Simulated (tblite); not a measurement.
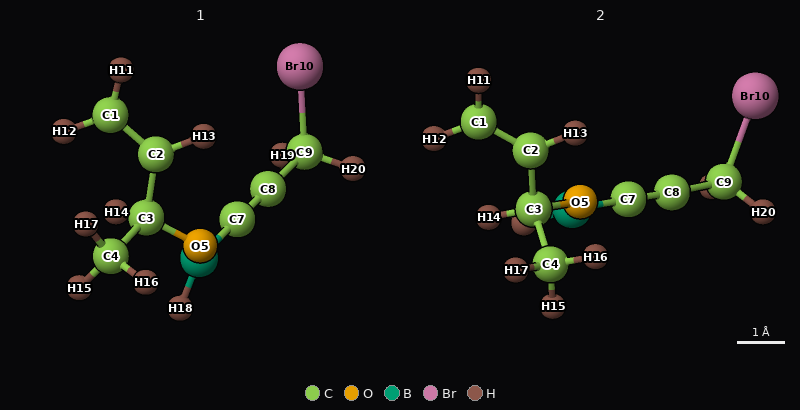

Two geometries of C₇H₁₀BBrO, drawn at one scale. One is the start of a relaxation, the other its converged end. The picture is a ball-and-stick view, seen from a free direction.

Computed with tblite 0.8.0, GFN2-xTB geometry optimisation, gas phase. 

Question: Which geometry has the lower energy?

Answer: Structure 2 is the relaxed one. After 178 geometry steps the energy has fallen by 33.1 kcal/mol. The largest move after the best rigid fit is that of an H atom, 2.26 Å. Largest moves by element: H 2.26 Å, Br 1.44 Å, B 1.26 Å, O 1.15 Å, C 0.87 Å. Among the contacts that change: B–O 1.459 → 1.325 Å, Br–C 1.934 → 1.980 Å, C–O 1.367 → 1.413 Å, C–H 1.131 → 1.087 Å. Bond angles that change, for instance: C–O–B 110.7° → 125.1°, H–C–H 123.7° → 116.3°, O–B–H 116.0° → 123.2°. Among other motions, groups turn about B–O by about 85°, C–C by about 40°, C–C by about 30°. The run took 1.5 s on 1 thread of Arm Neoverse V2, on a shared host.
